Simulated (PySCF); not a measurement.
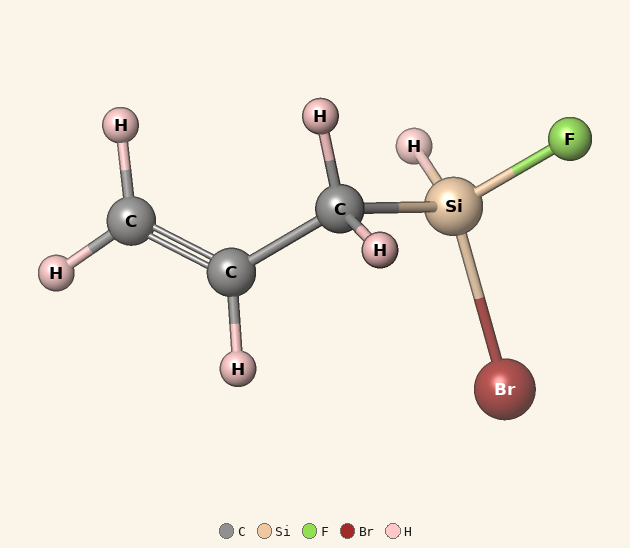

Atoms fade into the background with distance from the viewer. Computed geometry: PBE0-D3(BJ)/def2-SVP optimisation. No frequency run is at hand to confirm it as a minimum.

Question: Which symmetry elements does this geometry have?

Answer: It has no symmetry element but the identity, so the point group is C1. The group has 1 operation. The geometry is chiral, and symmetry allows a dipole moment.

Time and hardware: the PBE0-D3(BJ)/def2-SVP geometry optimisation behind this took 44 s of wall time on one thread of Arm Neoverse V2. Shared host.
